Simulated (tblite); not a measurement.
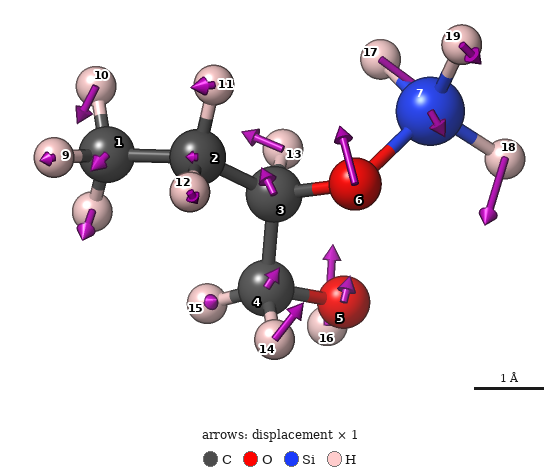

This is a relaxation of C4H12O2Si. The starting structure is drawn; purple arrows show the displacements, at their true length. The two geometries are superimposed by the best rigid fit.

The picture is a ball-and-stick view, seen from a free direction.

Level of theory: GFN2-xTB geometry optimisation, gas phase (tblite 0.8.0). 

**What happened in the run?**

An H atom moves most after the best rigid fit: 1.55 Å. By element the largest moves are H 1.55 Å, O 0.99 Å, C 0.49 Å, Si 0.46 Å. Some distances before and after: O–Si 1.707 → 1.625 Å, C–C 1.480 → 1.531 Å, C–H 1.127 → 1.092 Å, C–H 1.138 → 1.105 Å. Bond angles that change, for instance: C–O–Si 113.2° → 130.5°, O–Si–H 109.1° → 96.5°, C–C–H 117.5° → 110.2°. Among other motions, groups turn about C–O by about 80°, C–O by about 70°, O–Si by about 40°. After 151 geometry steps the energy has fallen by 1.066 eV. The run took 1.7 s on 1 thread of Arm Neoverse N1, with other jobs on the host.
